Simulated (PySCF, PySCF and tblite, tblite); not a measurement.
# C5H10O2: conformers and averaged spectra, part 3 of 3

PySCF and tblite. Atoms count from 0. Earlier steps stand in the parts before.

### Step 10. Couplings, conformer 3: B3LYP/6-31G*+pcJ-1

The job: settings as JSON, then the geometry in Å.

```
{"job": {"xc": "B3LYP", "basis": {"default": "6-31G*", "H": "pcJ-1"}, "nuclei": ["H", "F", "P", "Si", "B"], "kind": "j"}, "charge": 0, "multiplicity": 1}
C     -2.644628     0.440977    -0.580603
C     -1.121916     0.454523    -0.600935
C     -0.543833    -0.752372     0.149002
C      0.962211    -0.714895     0.075886
O      1.636639    -1.282825    -0.741398
O      1.470250     0.075238     1.031586
C      2.881939     0.233791     1.030301
H     -3.014027     0.469036     0.441960
H     -3.024874    -0.458594    -1.058832
H     -3.037171     1.304530    -1.111781
H     -0.755857     1.371688    -0.135281
H     -0.768584     0.434066    -1.633827
H     -0.892717    -1.675775    -0.313548
H     -0.854654    -0.719388     1.193209
H      3.370791    -0.727827     1.199475
H      3.111739     0.926747     1.835468
H      3.217695     0.633110     0.071101
```

Standard output:

```text
coarse grid: 13808 points
cycle   1  E = -346.8998431870  dE =  8.680e-01  |g| = 9.574e-01  |ddm| = 3.436e+00
cycle   2  E = -346.4997693227  dE =  4.001e-01  |g| = 1.729e+00  |ddm| = 1.936e+00
cycle   3  E = -347.0622068621  dE = -5.624e-01  |g| = 3.218e-01  |ddm| = 1.412e+00
cycle   4  E = -347.0824293377  dE = -2.022e-02  |g| = 9.169e-02  |ddm| = 2.977e-01
cycle   5  E = -347.0837640621  dE = -1.335e-03  |g| = 3.067e-02  |ddm| = 7.231e-02
cycle   6  E = -347.0839744317  dE = -2.104e-04  |g| = 5.766e-03  |ddm| = 2.725e-02
cycle   7  E = -347.0839815348  dE = -7.103e-06  |g| = 1.663e-03  |ddm| = 5.772e-03
final grid: 132176 points
cycle   8  E = -347.0264268168  dE = -3.613e-05  |g| = 8.338e-03  |ddm| = 2.167e-02
cycle   9  E = -347.0264105018  dE =  1.632e-05  |g| = 1.197e-02  |ddm| = 1.591e-02
cycle  10  E = -347.0264431014  dE = -3.260e-05  |g| = 2.380e-03  |ddm| = 9.943e-03
cycle  11  E = -347.0264441651  dE = -1.064e-06  |g| = 3.413e-04  |ddm| = 1.759e-03
cycle  12  E = -347.0264441832  dE = -1.816e-08  |g| = 1.623e-04  |ddm| = 3.665e-04
cycle  13  E = -347.0264441880  dE = -4.782e-09  |g| = 4.002e-05  |ddm| = 1.291e-04
cycle  14  E = -347.0264441884  dE = -3.375e-10  |g| = 7.277e-06  |ddm| = 3.610e-05
converged SCF energy = -347.0264441884

Indirect spin-spin couplings (Hz)
  i      j    bonds     total        FC       PSO       DSO        SD
  7 H    8 H    2    -13.241   -12.719     2.151    -2.673         -
  7 H    9 H    2    -13.969   -13.421     2.209    -2.758         -
  7 H   10 H    3      4.020     4.125     0.340    -0.445         -
  7 H   11 H    3     14.502    15.428     1.907    -2.833         -
  7 H   12 H    4     -0.370    -0.245     0.322    -0.448         -
  7 H   13 H    4      0.153    -0.290    -0.960     1.402         -
  7 H   14 H    7     -0.206    -0.003     0.473    -0.676         -
  7 H   16 H    7     -0.190    -0.002     0.436    -0.623         -
  8 H    9 H    2    -14.032   -13.483     2.211    -2.761         -
  8 H   10 H    3     14.540    15.461     1.899    -2.819         -
  8 H   11 H    3      4.156     4.264     0.341    -0.449         -
  8 H   12 H    4      0.157    -0.280    -0.962     1.400         -
  8 H   13 H    4     -0.392    -0.254     0.357    -0.494         -
  8 H   14 H    7     -0.225    -0.009     0.508    -0.724         -
  8 H   15 H    7     -0.226    -0.001     0.535    -0.760         -
  8 H   16 H    7     -0.201    -0.007     0.454    -0.648         -
  9 H   10 H    3      3.693     3.803     0.320    -0.430         -
  9 H   11 H    3      3.542     3.666     0.341    -0.465         -
  9 H   12 H    4     -0.609    -0.167     1.024    -1.466         -
  9 H   13 H    4     -0.566    -0.132     1.010    -1.443         -
  9 H   14 H    7     -0.238    -0.002     0.562    -0.797         -
  9 H   15 H    7     -0.166    -0.000     0.393    -0.559         -
 10 H   11 H    2    -12.977   -12.682     1.712    -2.007         -
 10 H   12 H    3     13.392    14.238     1.833    -2.679         -
 10 H   13 H    3      4.333     4.272     0.148    -0.087         -
 10 H   14 H    6     -0.288     0.014     0.671    -0.974         -
 11 H   12 H    3      4.048     4.025     0.213    -0.190         -
 11 H   13 H    3     13.670    14.516     1.829    -2.675         -
 11 H   14 H    6     -0.322    -0.034     0.635    -0.923         -
 11 H   15 H    6     -0.260    -0.002     0.567    -0.826         -
 12 H   13 H    2    -10.556   -10.257     1.758    -2.057         -
 12 H   14 H    5     -0.319     0.013     0.665    -0.998         -
 12 H   15 H    5     -0.344     0.116     1.001    -1.460         -
 12 H   16 H    5     -0.458    -0.035     0.877    -1.299         -
 13 H   15 H    5     -0.187     0.048     0.534    -0.768         -
 13 H   16 H    5     -0.239     0.199     0.944    -1.383         -
 14 H   15 H    2    -10.886   -10.235     2.053    -2.704         -
 14 H   16 H    2    -12.974   -12.497     1.842    -2.319         -
 15 H   16 H    2    -10.914   -10.265     2.036    -2.685         -
```

Wall time 27 s (1 thread of Arm Neoverse V1, shared host); peak memory 0.93 GiB.

This run: HOMO -7.24 eV, LUMO 0.47 eV; dipole 1.82 D.

### Step 11. Couplings, conformer 4: B3LYP/6-31G*+pcJ-1

The job: settings as JSON, then the geometry in Å.

```
{"job": {"xc": "B3LYP", "basis": {"default": "6-31G*", "H": "pcJ-1"}, "nuclei": ["H", "F", "P", "Si", "B"], "kind": "j"}, "charge": 0, "multiplicity": 1}
C     -1.856463     1.110041    -0.421469
C     -1.402600    -0.299216    -0.780267
C     -0.744959    -1.007927     0.410954
C      0.548193    -0.325834     0.788240
O      0.720319     0.371840     1.752038
O      1.507016    -0.588407    -0.111040
C      2.767545     0.023129     0.119906
H     -1.015673     1.711853    -0.085143
H     -2.591533     1.080142     0.379577
H     -2.305990     1.595764    -1.284478
H     -0.690850    -0.262163    -1.607134
H     -2.263643    -0.887696    -1.103802
H     -0.522575    -2.041355     0.142487
H     -1.410824    -0.986726     1.273852
H      3.191483    -0.327844     1.063011
H      2.660151     1.108716     0.167442
H      3.403405    -0.262287    -0.714084
```

Standard output:

```text
coarse grid: 13808 points
cycle   1  E = -346.9008812594  dE =  8.705e-01  |g| = 9.548e-01  |ddm| = 3.433e+00
cycle   2  E = -346.5071909784  dE =  3.937e-01  |g| = 1.717e+00  |ddm| = 1.948e+00
cycle   3  E = -347.0625304277  dE = -5.553e-01  |g| = 3.215e-01  |ddm| = 1.422e+00
cycle   4  E = -347.0828013883  dE = -2.027e-02  |g| = 9.022e-02  |ddm| = 2.981e-01
cycle   5  E = -347.0840806666  dE = -1.279e-03  |g| = 3.098e-02  |ddm| = 7.095e-02
cycle   6  E = -347.0842931993  dE = -2.125e-04  |g| = 5.851e-03  |ddm| = 2.725e-02
cycle   7  E = -347.0843006756  dE = -7.476e-06  |g| = 1.457e-03  |ddm| = 5.819e-03
final grid: 132176 points
cycle   8  E = -347.0260405811  dE = -4.136e-05  |g| = 7.586e-03  |ddm| = 2.483e-02
cycle   9  E = -347.0260292043  dE =  1.138e-05  |g| = 1.039e-02  |ddm| = 1.398e-02
cycle  10  E = -347.0260543354  dE = -2.513e-05  |g| = 1.948e-03  |ddm| = 8.643e-03
cycle  11  E = -347.0260550291  dE = -6.937e-07  |g| = 3.598e-04  |ddm| = 1.489e-03
cycle  12  E = -347.0260550484  dE = -1.930e-08  |g| = 1.780e-04  |ddm| = 3.790e-04
cycle  13  E = -347.0260550543  dE = -5.911e-09  |g| = 3.737e-05  |ddm| = 1.426e-04
cycle  14  E = -347.0260550546  dE = -2.879e-10  |g| = 7.364e-06  |ddm| = 3.327e-05
converged SCF energy = -347.0260550546

Indirect spin-spin couplings (Hz)
  i      j    bonds     total        FC       PSO       DSO        SD
  7 H    8 H    2    -13.887   -13.463     1.950    -2.374         -
  7 H    9 H    2    -13.900   -13.423     2.074    -2.550         -
  7 H   10 H    3      3.872     3.940     0.237    -0.305         -
  7 H   11 H    3     15.327    16.233     1.873    -2.779         -
  7 H   12 H    4     -0.913    -0.405     1.140    -1.648         -
  7 H   13 H    4     -0.301    -0.231     0.183    -0.253         -
  7 H   14 H    7     -0.180    -0.000     0.358    -0.538         -
  7 H   15 H    7      0.284     0.000    -0.774     1.057         -
  7 H   16 H    7     -0.151    -0.000     0.273    -0.423         -
  8 H    9 H    2    -13.878   -13.355     2.154    -2.678         -
  8 H   10 H    3     14.470    15.371     1.866    -2.767         -
  8 H   11 H    3      4.372     4.487     0.343    -0.458         -
  8 H   12 H    4     -0.730    -0.311     0.988    -1.407         -
  8 H   13 H    4      0.183    -0.303    -1.041     1.526         -
  8 H   14 H    7     -0.269    -0.005     0.597    -0.861         -
  8 H   15 H    7     -0.153     0.007     0.335    -0.495         -
  8 H   16 H    7     -0.291    -0.000     0.658    -0.949         -
  9 H   10 H    3      3.668     3.757     0.273    -0.361         -
  9 H   11 H    3      3.482     3.629     0.384    -0.532         -
  9 H   12 H    4      1.115     1.571     1.217    -1.673         -
  9 H   13 H    4     -0.538    -0.097     1.037    -1.479         -
  9 H   14 H    7     -0.276     0.007     0.652    -0.935         -
  9 H   16 H    7     -0.192    -0.001     0.428    -0.619         -
 10 H   11 H    2    -13.735   -13.413     1.796    -2.118         -
 10 H   12 H    3      2.773     2.764     0.225    -0.215         -
 10 H   13 H    3     13.316    14.155     1.827    -2.667         -
 10 H   14 H    6     -0.283     0.029     0.688    -1.000         -
 11 H   12 H    3      6.124     6.069     0.078    -0.023         -
 11 H   13 H    3      2.951     3.033     0.353    -0.435         -
 11 H   14 H    6     -0.255     0.095     0.812    -1.163         -
 11 H   15 H    6     -0.226     0.085     0.700    -1.011         -
 11 H   16 H    6     -0.263     0.006     0.629    -0.898         -
 12 H   13 H    2    -11.684   -11.368     1.789    -2.105         -
 12 H   16 H    5     -0.211     0.044     0.579    -0.834         -
 13 H   14 H    5     -0.438    -0.086     0.711    -1.063         -
 13 H   15 H    5     -0.519    -0.105     0.852    -1.266         -
 13 H   16 H    5     -0.314     0.157     1.022    -1.493         -
 14 H   15 H    2    -13.001   -12.529     1.826    -2.298         -
 14 H   16 H    2    -10.918   -10.272     2.042    -2.688         -
 15 H   16 H    2    -10.947   -10.305     2.020    -2.663         -
```

It took 27 s on 1 thread of Arm Neoverse V1, shared host; peak memory 0.93 GiB.

This run: HOMO -7.24 eV, LUMO 0.35 eV; dipole 1.84 D.

### Step 12. The ensemble: properties at PBE0/pcSseg-1 in chloroform

The job: settings as JSON, then the geometry in Å.

```
{"job": {"study": "conf", "smiles": "CCCC(=O)OC", "search": {"seed": 9601, "n_embed": 150, "ff_keep": 22, "window": 3.0, "nmax": 10, "temps": [220, 260, 298.15, 340, 380], "t_ref": 298.15, "order": 0.0005}, "level": {"nmr": {"xc": "PBE0", "basis": "pcSseg-1", "solvent": "chloroform"}, "j": {"xc": "B3LYP", "basis": {"default": "6-31G*", "H": "pcJ-1"}, "nuclei": ["H", "F", "P", "Si", "B"]}}, "kind": "conf"}, "charge": 0, "multiplicity": 1}
C     -2.090632     0.723331     0.123703
C     -1.730018    -0.661109    -0.400059
C     -0.368641    -1.122353     0.121265
C      0.753615    -0.294003    -0.460539
O      0.826256     0.085598    -1.598603
O      1.693844    -0.047591     0.462728
C      2.823859     0.700674     0.035669
H     -3.068739     1.025463    -0.242391
H     -1.359942     1.455655    -0.211352
H     -2.112998     0.729364     1.211695
H     -1.695809    -0.639772    -1.490381
H     -2.491594    -1.380593    -0.093534
H     -0.190412    -2.157903    -0.179728
H     -0.319485    -1.066424     1.208845
H      2.558236     1.754358    -0.071804
H      3.183346     0.328071    -0.925356
H      3.582117     0.579264     0.805002
```

Standard output:

```text
conformer  sym    E(xTB)   E(DFT)   G(298.15 K)  weight  dipole/D
    1     C1      0.000    0.247    0.000   0.4539    2.029
    2     Cs      0.077    0.000    0.099   0.3837    2.064
    3     C1      0.170    0.811    1.067   0.0750    2.297
    4     C1      0.220    0.749    0.976   0.0874    2.307

mean shielding (ppm) by class
class atoms           220 K      260 K   298.15 K      340 K      380 K
  0 C  0            171.688     171.65    171.621    171.595    171.574
  1 C  1             164.45    164.319    164.215    164.122    164.047
  2 C  2            147.129    147.036    146.962    146.893    146.839
  3 C  3              3.656      3.661      3.665      3.669      3.672
  4 O  4            -77.889    -78.001    -78.159    -78.346    -78.518
  5 O  5            140.894    140.706     140.61    140.555    140.529
  6 C  6            133.446    133.443    133.438    133.432    133.426
  7 H  7,8,9         30.734     30.734     30.734     30.734     30.733
  8 H  10,11         30.049     30.041     30.036     30.031     30.028
  9 H  12,13         29.282     29.283     29.284     29.285     29.286
 10 H  14,15,16      27.746     27.746     27.746     27.746     27.747
```

The search (ETKDG, MMFF94s, GFN2-xTB) embedded 150 structures, kept 4 distinct ones after the force field and 4 after xTB; 4 were carried on (window 3.0 kcal/mol at the search's own energies). Energies: PBE0/pcSseg-1 in chloroform with D3(BJ).

Conformer by conformer (298 K):

```tsv
no.	group	mirror pair	ΔE xTB	ΔE DFT	ΔG	weight (%)	μ (D)	C0–C1–C2–C3 (°)	C1–C2–C3–O5 (°)	O4–C3–O5–C6 (°)	A, B, C (GHz)
1	C1	yes	0.00	0.25	0.00	45.4	2.03	-68	141	0	5.32, 1.47, 1.45
2	Cs	no	0.08	0.00	0.10	38.4	2.06	180	180	0	8.42, 1.21, 1.08
3	C1	yes	0.17	0.81	1.07	7.5	2.30	179	84	1	6.12, 1.32, 1.19
4	C1	yes	0.22	0.75	0.98	8.7	2.31	-66	-73	-1	4.63, 1.61, 1.53
```

Energies in kcal/mol. ΔG holds xTB vibrations and rotation, symmetry numbers and mirror pairs.

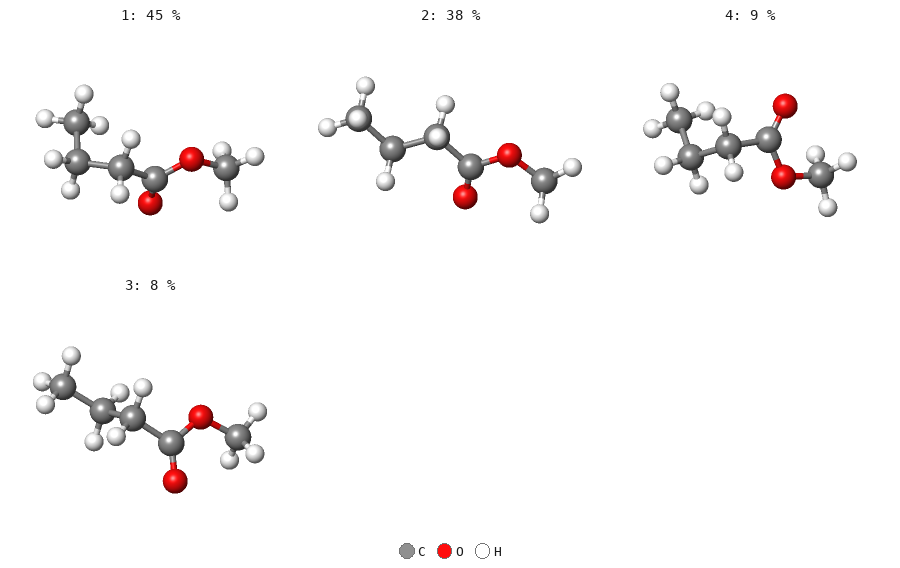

Conformers, most populated first.

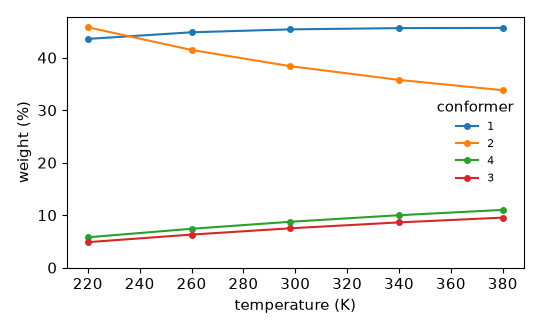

Weights against temperature.

Other ways of weighting, at the same temperature:

```tsv
scheme	1	2	4	3	mean μ (D)
DFT free energy	45	38	9	8	2.09
DFT energy, symmetry counted	39	29	17	15	2.13
DFT energy alone	30	46	13	12	2.11
xTB energy, symmetry counted	35	15	24	26	2.17
xTB free energy	47	23	15	15	2.12
lowest conformer only	100	0	0	0	2.03
equal weights	25	25	25	25	2.17
conformers found from three starts alone	74	0	14	12	2.10
```

Shifts against references run at the same level (¹³C TMS 187.6, ¹⁷O H2O 342.2, ¹H TMS 31.70 ppm of shielding), by class of atoms, at 298 K:

```tsv
atoms	environment	no. 1	no. 2	no. 4	average
C3	ester carbonyl carbon	184.0	183.9	183.5	183.9
C6	methyl carbon bonded to O	53.9	54.3	54.6	54.2
C2	sp3 CH2 α to a carbonyl	40.4	40.0	42.3	40.6
C1	sp3 CH2	23.3	22.3	25.3	23.4
C0	methyl carbon	16.0	15.6	15.8	16.0
H14, H15, H16	hydrogen on a methyl carbon bonded to O	3.98	3.93	3.93	3.95
H12, H13	hydrogen on an sp3 CH2 α to a carbonyl	2.47	2.39	2.40	2.41
H10, H11	hydrogen on an sp3 CH2	1.74	1.55	1.74	1.66
H7, H8, H9	hydrogen on a methyl carbon	0.90	1.01	0.98	0.96
O4	ester carbonyl oxygen	411.3	425.1	442.8	420.4
O5	ester alkoxy oxygen	208.2	195.8	196.2	201.6
```

Couplings (Hz, B3LYP/6-31G*+pcJ-1; one pair named for each class), from conformers that hold 100 % of the weight:

```tsv
pair	bonds	no. 1	no. 2	no. 4	average
H12–H13	2	-15.7	-18.9	-11.7	-16.2
H10–H11	2	-13.6	-14.2	-13.7	-13.8
H7–H8	2	-13.7	-13.7	-13.9	-13.7
H14–H15	2	-11.7	-11.6	-11.6	-11.6
H10–H12	3	2.6	13.4	2.9	7.6
H7–H10	3	7.4	7.6	7.5	7.5
H10–H13	3	9.5	4.1	9.7	7.1
```

Effective distances for nuclear Overhauser effects, ⟨r⁻⁶⟩^(−1/6) over all pairs of two classes (Å): H7···H10 2.61; H10···H12 2.62; H7···H12 3.03.

### Step 13. Summary of results

This closing draws on all 3 parts.

| quantity | value |
| --- | --- |
| conformers | 4; the first in weight is no. 1 (C1), 45 % at 298 K |
| root-mean-square dipole | 2.09 D |
| averaged ¹³C shifts (PBE0/pcSseg-1 in chloroform) | 183.9, 54.2, 40.6, 23.4, 16.0 ppm |
| averaged ¹H shifts (PBE0/pcSseg-1 in chloroform) | 3.95, 2.41, 1.66, 0.96 ppm |

In words: At 298 K conformer 1 holds 45 % of the ensemble (44 % at 220 K, 46 % at 380 K). It is not the lowest in DFT energy (no. 2 is): its mirror image counts too, which doubles its weight. xTB puts no. 1 lowest, DFT no. 2. Among conformers over 5 %, C1 differs by 4.9 ppm, while the average moves by 0.4 ppm from 220 to 380 K. Among vicinal couplings, H10–H12 differs most between the conformers listed (2.6 for no. 1, 13.4 for no. 2, 2.9 for no. 4; average 7.6 Hz).
